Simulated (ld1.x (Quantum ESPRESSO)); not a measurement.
# Pseudopotential generation for Pm: TM, PBE

Task: generate the file, and judge it by its errors in other configurations, its logarithmic derivatives, its ghosts and its cutoff.

Program: ld1.x (Quantum ESPRESSO) 7.5. Reference atom: PBE, scalar-relativistic, spherical and spin-unpolarised. All values are calculated.

## Step 1: Settings

Typed settings, in words:

```json
{
 "element": "promethium (Pm, Z = 61)",
 "type": "norm-conserving Troullier–Martins (Kleinman–Bylander form)",
 "frozen core": "[Xe]",
 "valence charge": "7",
 "reference configuration": "4f5 5d0 6s1 6p1",
 "partial waves": "6s (bound): rc 2.65 bohr; 6p (bound): rc 4.20 bohr; 4f (bound): rc 1.40 bohr; 5d (bound, empty): rc 2.50 bohr",
 "local potential": "the d channel",
 "core correction": "not asked for"
}
```

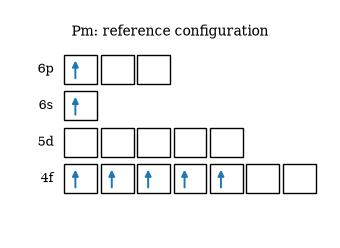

The outer shells as boxes. The arrows follow Hund's rule for the drawing; the calculation itself is spin-unpolarised.

## Step 2: The generation run

Input file Pm.in:

```
 &input
   title='Pm', zed=61., rel=1, dft='PBE', iswitch=3,
   config='[Xe] 4f5 5d0 6s1 6p1',
   nld=4, rlderiv=4.55, eminld=-2.0, emaxld=5.0, deld=0.02
 /
 &inputp
   pseudotype=2, tm=.true., lloc=2,
   nlcc=.false.,
   file_pseudopw='Pm.UPF', file_wfcaegen='ae.wfc', file_wfcncgen='nc.wfc', file_beta='beta', file_chi='chi'
 /
4
6S  1  0   1.00   0.00  2.65  2.65  0.0
6P  2  1   1.00   0.00  4.20  4.20  0.0
4F  4  3   5.00   0.00  1.40  1.40  0.0
5D  3  2   0.00   0.00  2.50  2.50  0.0
 &test
   configts(1)='4f5 5d0 6s1 6p1'
 /
```

Command:

```sh
$ ld1.x < Pm.in > Pm.out
```

The output, Pm.out (without the banner and most projector matrices):

```text
     Program LD1 v.7.5
     --------------------------- All-electron run ----------------------------

     Pm
     scalar relativistic calculation

     atomic number is 61.00
     dft =PBE   lsd =0 sic =0 latt =0  beta=0.20 tr2=1.0E-14
     Exchange-correlation= PBE
                           (   1   4   3   4   0   0   0)
     mesh =1259 r(mesh) = 100.89962 a.u. xmin = -7.00 dx = 0.01250
     1 Ry =  13.60569312 eV, c = 137.03599908

     n l     nl                  e(Ry)          e(Ha)          e(eV)
     1 0     1S 1( 2.00)     -3309.3314     -1654.6657    -45025.7478
     2 0     2S 1( 2.00)      -538.1276      -269.0638     -7321.5994
     2 1     2P 1( 6.00)      -480.5453      -240.2726     -6538.1513
     3 0     3S 1( 2.00)      -117.4165       -58.7082     -1597.5326
     3 1     3P 1( 6.00)       -99.3386       -49.6693     -1351.5707
     4 0     4S 1( 2.00)       -23.4172       -11.7086      -318.6072
     4 1     4P 1( 6.00)       -17.4863        -8.7432      -237.9133
     3 2     3D 1(10.00)       -74.5732       -37.2866     -1014.6202
     5 0     5S 1( 2.00)        -3.1714        -1.5857       -43.1488
     5 1     5P 1( 6.00)        -1.7591        -0.8796       -23.9338
     4 2     4D 1(10.00)        -9.1123        -4.5561      -123.9790
     4 3     4F 1( 5.00)        -0.2484        -0.1242        -3.3802
     5 2     5D 1( 0.00)        -0.2016        -0.1008        -2.7427
     6 0     6S 1( 1.00)        -0.3108        -0.1554        -4.2284
     6 1     6P 1( 1.00)        -0.1310        -0.0655        -1.7822

     final scf error:  5.8E-15 reached in  34 iterations

     Etot =  -20040.964074 Ry,  -10020.482037 Ha, -272671.207083 eV

     Ekin =   21377.124811 Ry,   10688.562405 Ha,  290850.600029 eV
     Encl =  -48725.797763 Ry,  -24362.898882 Ha, -662948.251538 eV
     Eh   =    7764.895332 Ry,    3882.447666 Ha,  105646.783020 eV
     Exc  =    -457.186454 Ry,    -228.593227 Ha,   -6220.338595 eV

     normalization and overlap integrals

     s(1S/1S) =  1.000000  <r> =   0.0232  <r2> =    0.0007  r(max) =   0.0148
     s(2S/2S) =  1.000000  <r> =   0.0990  <r2> =    0.0116  r(max) =   0.0843
     s(2P/2P) =  1.000000  <r> =   0.0871  <r2> =    0.0093  r(max) =   0.0673
     s(3S/3S) =  1.000000  <r> =   0.2605  <r2> =    0.0775  r(max) =   0.2379
     s(3P/3P) =  1.000000  <r> =   0.2588  <r2> =    0.0776  r(max) =   0.2350
     s(4S/4S) =  1.000000  <r> =   0.5929  <r2> =    0.3966  r(max) =   0.5497
     s(4P/4P) =  1.000000  <r> =   0.6278  <r2> =    0.4482  r(max) =   0.5779
     s(3D/3D) =  1.000000  <r> =   0.2362  <r2> =    0.0657  r(max) =   0.1924
     s(5S/5S) =  1.000000  <r> =   1.4401  <r2> =    2.3333  r(max) =   1.2861
     s(5P/5P) =  1.000000  <r> =   1.6900  <r2> =    3.2463  r(max) =   1.4574
     s(4D/4D) =  1.000000  <r> =   0.6883  <r2> =    0.5499  r(max) =   0.6000
     s(4F/4F) =  1.000000  <r> =   1.0593  <r2> =    1.5781  r(max) =   0.6387
     s(5D/5D) =  1.000000  <r> =   3.1279  <r2> =   12.1030  r(max) =   2.1471
     s(6S/6S) =  1.000000  <r> =   4.2927  <r2> =   20.8940  r(max) =   3.6753
     s(6P/6P) =  1.000000  <r> =   5.8377  <r2> =   38.8658  r(max) =   4.9611

     ------------------------ End of All-electron run ------------------------

     --------------------- Generating NC pseudopotential ---------------------

      Generating local pot.: lloc=2, matching radius rcloc =   2.5000

      Wfc   6S  rcut= 2.622  Using Troullier-Martins method

      Wfc   6P  rcut= 4.217  Using Troullier-Martins method

      Wfc   4F  rcut= 1.404  Using Troullier-Martins method

     ------------------- End of pseudopotential generation -------------------

     [... the all-electron block is printed once more ...]


     Computing logarithmic derivative in   4.57403
     Computing logarithmic derivative in   4.57403
     Computing the partial wave expansion
     R is outside the sphere for l=    0 j= 0.00
     R is outside the sphere for l=    1 j= 0.00
       no projector for channel:   2
     R is outside the sphere for l=    3 j= 0.00

     ---------------------- Testing the pseudopotential ----------------------

     Pm
     scalar relativistic calculation

     atomic number is 61.00   valence charge is  7.00
     dft =PBE   lsd =0 sic =0 latt =0  beta=0.20 tr2=1.0E-14
     mesh =1259 r(mesh) = 100.89962 xmin = -7.00 dx = 0.01250

     n l     nl             e AE (Ry)        e PS (Ry)    De AE-PS (Ry)
     4 3     4F   1( 5.00)       -0.24844       -0.24843       -0.00001
     3 2     5D   1( 0.00)       -0.20158       -0.20158       -0.00000
     1 0     6S   1( 1.00)       -0.31078       -0.31078       -0.00000
     2 1     6P   1( 1.00)       -0.13099       -0.13099       -0.00000

     eps = 3.2E-15  iter =  8

     Etot =  -20040.964074 Ry,  -10020.482037 Ha, -272671.207083 eV
     Etotps =   -26.772741 Ry,     -13.386370 Ha,    -364.261693 eV

     Ekin =     111.784003 Ry,      55.892002 Ha,    1520.898842 eV
     Encl =     -72.288041 Ry,     -36.144021 Ha,    -983.528903 eV
     Ehrt =      26.969188 Ry,      13.484594 Ha,     366.934495 eV
     Ecxc =      -6.579681 Ry,      -3.289841 Ha,     -89.521123 eV
     Epseu=     -86.658209 Ry,     -43.329105 Ha,   -1179.045003 eV

     ---------------------- End of pseudopotential test ----------------------
```

Wall time 1.9 s (1 thread of Neoverse-V2, shared host). This counts the later configuration tests of the new file too.

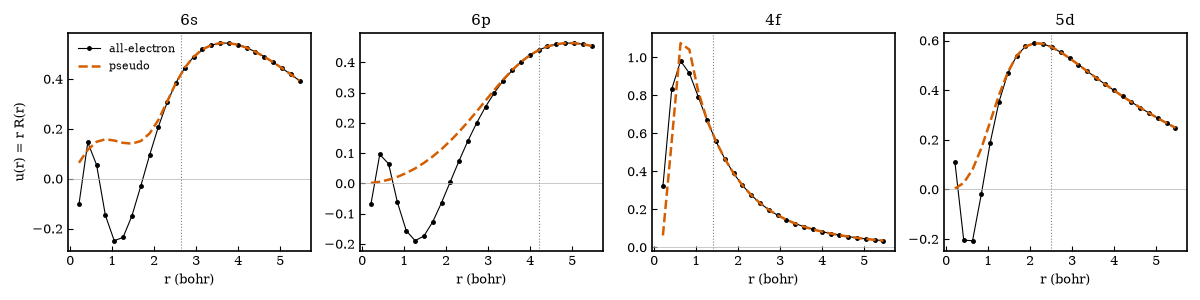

Bound waves of the atom and their pseudo partners (6s, 6p, 4f, 5d), with the matching radii dotted. The curves join 26 sampled radii, too few to resolve the innermost nodes.

## Step 3: Testing the new file in other configurations

Input file Pm.test.in:

```
 &input
   title='Pm', zed=61., rel=1, dft='PBE', iswitch=2,
   config='[Xe] 4f5 5d0 6s1 6p1'
 /
 &test
   file_pseudo='Pm.UPF', nconf=8,
   configts(1)='4f5 5d0 6s1 6p1',
   configts(2)='4f5 5d0 6s2 6p0',
   configts(3)='4f5 5d0 6s1 6p0',
   configts(4)='4f5 5d0 6s0 6p0',
   configts(5)='4f6 5d0 6s0 6p0',
   configts(6)='4f5 5d0.5 6s1.5 6p0',
   configts(7)='4f5 5d0 6s1.5 6p0',
   configts(8)='4f5 5d0 6s0 6p2'
 /
```

Command:

```sh
$ ld1.x < Pm.test.in > Pm.test.out
```

Pm.test.out, the pseudopotential blocks, each with the warnings that came before it:

```text
     ---------------------- Testing the pseudopotential ----------------------

     Pm
     scalar relativistic calculation

     atomic number is 61.00   valence charge is  7.00
     dft =PBE   lsd =0 sic =0 latt =0  beta=0.20 tr2=1.0E-14
     mesh =1259 r(mesh) = 100.89962 xmin = -7.00 dx = 0.01250

     n l     nl             e AE (Ry)        e PS (Ry)    De AE-PS (Ry)
     4 3     4F   1( 5.00)       -0.24844       -0.24843       -0.00001
     3 2     5D   1( 0.00)       -0.20158       -0.20158       -0.00000
     1 0     6S   1( 1.00)       -0.31078       -0.31078       -0.00000
     2 1     6P   1( 1.00)       -0.13099       -0.13099       -0.00000

     eps = 5.6E-15  iter =  8

     Etot =  -20040.964074 Ry,  -10020.482037 Ha, -272671.207083 eV
     Etotps =   -26.772741 Ry,     -13.386370 Ha,    -364.261694 eV

     Ekin =     111.784003 Ry,      55.892002 Ha,    1520.898846 eV
     Encl =     -72.288041 Ry,     -36.144021 Ha,    -983.528907 eV
     Ehrt =      26.969188 Ry,      13.484594 Ha,     366.934498 eV
     Ecxc =      -6.579681 Ry,      -3.289841 Ha,     -89.521124 eV
     Epseu=     -86.658210 Ry,     -43.329105 Ha,   -1179.045007 eV

     ---------------------- End of pseudopotential test ----------------------

     ---------------------- Testing the pseudopotential ----------------------

     Pm
     [...]
     n l     nl             e AE (Ry)        e PS (Ry)    De AE-PS (Ry)
     4 3     4F   1( 5.00)       -0.15819       -0.14298       -0.01521  !
     3 2     5D   1( 0.00)       -0.13249       -0.13171       -0.00079
     1 0     6S   1( 2.00)       -0.26032       -0.26146        0.00113
     2 1     6P   1( 0.00)       -0.08965       -0.08775       -0.00190

     eps = 9.1E-15  iter = 18

     Etot =  -20041.139296 Ry,  -10020.569648 Ha, -272673.591103 eV
     Etotps =   -26.949054 Ry,     -13.474527 Ha,    -366.660564 eV
     dEtot_ae =      -0.175222 Ry
     dEtot_ps =      -0.176314 Ry,   Delta E=       0.001092 Ry

     [...]
     ---------------------- End of pseudopotential test ----------------------

     Warning: n=2, l=1 expected 0 nodes, found 1
     ---------------------- Testing the pseudopotential ----------------------

     Pm
     [...]
     n l     nl             e AE (Ry)        e PS (Ry)    De AE-PS (Ry)
     4 3     4F   1( 5.00)       -0.59916       -0.59368       -0.00548  !
     3 2     5D   1( 0.00)       -0.53395       -0.53334       -0.00062
     1 0     6S   1( 1.00)       -0.61079       -0.61005       -0.00074
     2 1     6P   1( 0.00)       -0.38764       -0.46474        0.07710  !

     eps = 8.2E-15  iter = 17

     Etot =  -20040.707645 Ry,  -10020.353822 Ha, -272667.718180 eV
     Etotps =   -26.515853 Ry,     -13.257926 Ha,    -360.766556 eV
     dEtot_ae =       0.256430 Ry
     dEtot_ps =       0.256888 Ry,   Delta E=      -0.000458 Ry

     [...]
     ---------------------- End of pseudopotential test ----------------------

     ---------------------- Testing the pseudopotential ----------------------

     Pm
     [...]
     n l     nl             e AE (Ry)        e PS (Ry)    De AE-PS (Ry)
     4 3     4F   1( 5.00)       -1.11651       -1.11029       -0.00622  !
     3 2     5D   1( 0.00)       -0.99993       -0.97654       -0.02340  !
     1 0     6S   1( 0.00)       -0.99884       -0.95219       -0.04666  !
     2 1     6P   1( 0.00)       -0.71435       -0.71435        0.00000

     eps = 1.6E-15  iter =  7

     Etot =  -20039.903542 Ry,  -10019.951771 Ha, -272656.777802 eV
     Etotps =   -25.730414 Ry,     -12.865207 Ha,    -350.080113 eV
     dEtot_ae =       1.060533 Ry
     dEtot_ps =       1.042327 Ry,   Delta E=       0.018206 Ry

     [...]
     ---------------------- End of pseudopotential test ----------------------

     BEWARE! Errors in PS-KS equations
     Warning: n=1, l=0 expected 0 nodes, found 3
     Warning: n=3, l=2 expected 0 nodes, found 1
     Warning: n=4, l=3 expected 0 nodes, found 1
     ---------------------- Testing the pseudopotential ----------------------

     Pm
     [...]
     n l     nl             e AE (Ry)        e PS (Ry)    De AE-PS (Ry)
     4 3     4F   1( 6.00)       -0.23252       -0.03065       -0.20187  !
     3 2     5D   1( 0.00)       -0.39225       -0.39225        0.00000
     1 0     6S   1( 0.00)       -0.52305       -0.52305        0.00000
     2 1     6P   1( 0.00)       -0.32756       -0.32756        0.00000

     eps = 8.0E-28  iter =  7

     Etot =  -20040.539892 Ry,  -10020.269946 Ha, -272665.435788 eV
     Etotps =    -0.183897 Ry,      -0.091949 Ha,      -2.502050 eV
     dEtot_ae =       0.424182 Ry
     dEtot_ps =      26.588843 Ry,   Delta E=     -26.164661 Ry

     [...]
     ---------------------- End of pseudopotential test ----------------------

     ---------------------- Testing the pseudopotential ----------------------

     Pm
     [...]
     n l     nl             e AE (Ry)        e PS (Ry)    De AE-PS (Ry)
     4 3     4F   1( 5.00)       -0.11469       -0.09899       -0.01570  !
     3 2     5D   1( 0.50)       -0.10721       -0.11028        0.00307
     1 0     6S   1( 1.50)       -0.24412       -0.24485        0.00073
     2 1     6P   1( 0.00)       -0.08184       -0.08184        0.00000

     eps = 6.9E-15  iter = 23

     Etot =  -20041.073058 Ry,  -10020.536529 Ha, -272672.689877 eV
     Etotps =   -26.882889 Ry,     -13.441445 Ha,    -365.760343 eV
     dEtot_ae =      -0.108983 Ry
     dEtot_ps =      -0.110149 Ry,   Delta E=       0.001165 Ry

     [...]
     ---------------------- End of pseudopotential test ----------------------

     ---------------------- Testing the pseudopotential ----------------------

     Pm
     [...]
     n l     nl             e AE (Ry)        e PS (Ry)    De AE-PS (Ry)
     4 3     4F   1( 5.00)       -0.36809       -0.35726       -0.01083  !
     3 2     5D   1( 0.00)       -0.32406       -0.32396       -0.00010
     1 0     6S   1( 1.50)       -0.42999       -0.43189        0.00191
     2 1     6P   1( 0.00)       -0.23267       -0.23312        0.00045

     eps = 1.8E-17  iter = 15

     Etot =  -20040.967306 Ry,  -10020.483653 Ha, -272671.251053 eV
     Etotps =   -26.776188 Ry,     -13.388094 Ha,    -364.308594 eV
     dEtot_ae =      -0.003232 Ry
     dEtot_ps =      -0.003447 Ry,   Delta E=       0.000215 Ry

     [...]
     ---------------------- End of pseudopotential test ----------------------

     BEWARE! Errors in PS-KS equations
     ---------------------- Testing the pseudopotential ----------------------

     Pm
     [...]
     n l     nl             e AE (Ry)        e PS (Ry)    De AE-PS (Ry)
     4 3     4F   1( 5.00)       -0.33170       -0.00039       -0.33131  !
     3 2     5D   1( 0.00)       -0.26395       -0.26395        0.00000
     1 0     6S   1( 0.00)       -0.35318       -0.35318        0.00000
     2 1     6P   1( 2.00)       -0.16492       -0.16492        0.00000

     eps = 2.6E-19  iter = 55

     Etot =  -20040.780176 Ry,  -10020.390088 Ha, -272668.705022 eV
     Etotps =    -0.331786 Ry,      -0.165893 Ha,      -4.514183 eV
     dEtot_ae =       0.183898 Ry
     dEtot_ps =      26.440954 Ry,   Delta E=     -26.257056 Ry

     [...]
     ---------------------- End of pseudopotential test ----------------------
```

2 tests gave no usable energy difference (4f6 5d0 6s0 6p0; 4f5 5d0 6s0 6p2).

Excitation and ionisation energies from 4f5 5d0 6s1 6p1, with the error of the potential. A star marks tests that logged a warning.

```tsv
valence configuration	charge	ΔE all-electron (eV)	error AE − PS (meV)
4f5 5d0 6s2 6p0	0	-2.384	+15
4f5 5d0 6s1 6p0 *	+1	3.489	-6.2
4f5 5d0 6s0 6p0	+2	14.429	+248
4f5 5d0.5 6s1.5 6p0	0	-1.483	+16
4f5 5d0 6s1.5 6p0	+0.5	-0.044	+2.9
```

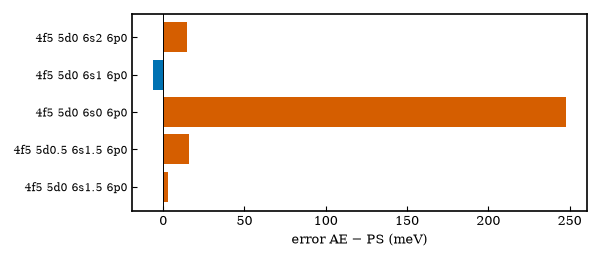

Error of the potential in each test configuration.

## Step 4: Does it scatter like the atom?

Taken from the files of the generation run. The phase is arctan(r·u′/u) with u = r·R, unwrapped, with energies in Ry. A pole is an energy at which the radial function vanishes at the test radius. The pseudo phase is shifted by a multiple of π to meet the all-electron one at the reference energy. Levels narrower than the energy grid can be missing from the poles. The last column is the largest difference on the grid between −1 and +1 Ry.

| channel | radius (bohr) | reference (Ry) | poles AE | poles PS | window around the reference with phases within 0.05 rad (Ry) | largest difference near zero (rad) |
| --- | --- | --- | --- | --- | --- | --- |
| s | 4.57 | -0.31 | 0.18, 2.97 | -1.27, 0.19, 2.88 | -1.2 to 1.0 | 0.024 |
| p | 4.57 | -0.13 | -1.75, 0.75, 3.72 | -0.23, 0.79, 3.36 | -0.2 to 1.8 | 3.133 |
| d | 4.57 | -0.20 | -0.06, 1.86 | -0.06, 1.85, 4.96 | below 3.0 | 0.012 |
| f | 4.57 | -0.25 | -0.25, 1.37, 3.67 | -0.25, 1.42, 3.98 | below 0.6 | 0.052 |

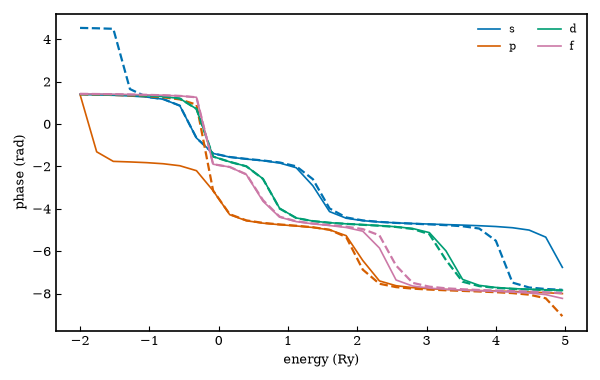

Phases by channel: all-electron solid, pseudo dashed.

## Step 5: Plane-wave convergence, by spherical Bessel functions

A separate test, outside the generator: the pseudo-atom's Hamiltonian at the reference potential is diagonalised in spherical Bessel functions j_l(qr) that vanish at 20 bohr, with q² up to the cutoff.

All-electron valence levels (Ry): 6s -0.3108, 6p -0.1310, 4f -0.2484, 5d -0.2016. The lowest levels of each channel (Ry) by cutoff; the last column sums, over occupied levels, occupation times the distance from the level at 400 Ry. A positive value at high cutoff is not a bound level.

```tsv
cutoff (Ry)	s #1	s #2	p #1	p #2	f #1	d #1	Σ f·Δε (mRy)
8	-1.1239	-0.3012	-0.1310	-0.0936	0.0688	-0.1769	1595.7
18	-1.2793	-0.3102	-0.2232	-0.1310	0.0688	-0.2015	1586.6
35	-1.2807	-0.3106	-0.2236	-0.1310	0.0688	-0.2016	1586.2
55	-1.2812	-0.3108	-0.2236	-0.1310	0.0688	-0.2016	1585.9
90	-1.2813	-0.3108	-0.2236	-0.1310	0.0686	-0.2016	1585.1
140	-1.2813	-0.3108	-0.2236	-0.1310	-0.2073	-0.2016	205.8
180	-1.2813	-0.3108	-0.2236	-0.1310	-0.2466	-0.2016	9.0
230	-1.2813	-0.3108	-0.2236	-0.1310	-0.2481	-0.2016	1.6
300	-1.2813	-0.3108	-0.2236	-0.1310	-0.2483	-0.2016	0.4
400	-1.2813	-0.3108	-0.2236	-0.1310	-0.2484	-0.2016	0.0
```

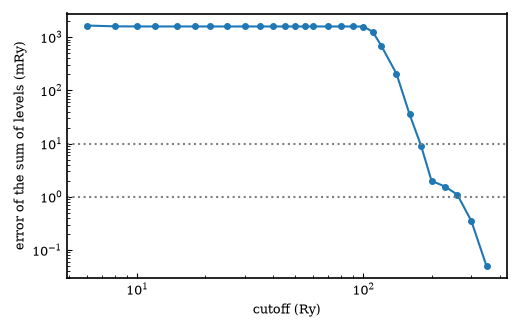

Occupation-weighted error of the valence levels against the cutoff; the dotted lines mark 10 and 1 mRy.

The sum stays within 10 mRy from 180 Ry and within 1 mRy from 300 Ry. The sum leaves out empty levels, which can need more. Ghost test: ghost states, bound below the all-electron valence or empty levels of the same l: s at -17.4 eV, p at -3.0 eV.

## Step 6: Results

| quantity | value |
| --- | --- |
| cutoffs for 10 and 1 mRy, occupied levels | 180 Ry and 300 Ry |
| bound ghosts | s at -17.43 eV, p at -3.04 eV |
| largest test error (AE − PS) | +248 meV, for 4f5 5d0 6s0 6p0 (2 tests unsolved) |
| largest phase difference near zero energy, channels read | 3.133 rad |

It has a bound ghost (s, p), a state that the atom doesn't have, and that rules the file out. The worst unpolarised test, 4f5 5d0 6s0 6p0, is off by 248 meV on 14.4 eV; by total energies transferability rates as poor. Of the tests 2 gave no usable energy difference, which is a warning in itself. The potential is very hard: the looser tolerance needs 180 Ry. The slowest occupied level is 4f: taken alone it needs 200 Ry to come within 1 mRy, against 12 Ry for 6s. Of the channels read, p scatters worst near zero energy, by up to 3.13 rad. A step near π is an extra or missing state, not a misfit of shape. The pseudo curves have poles with no partner nearby in the atom's: s at -1.27 Ry, p at -0.23 Ry. These are tests on the free atom; a crystal test is still owed.
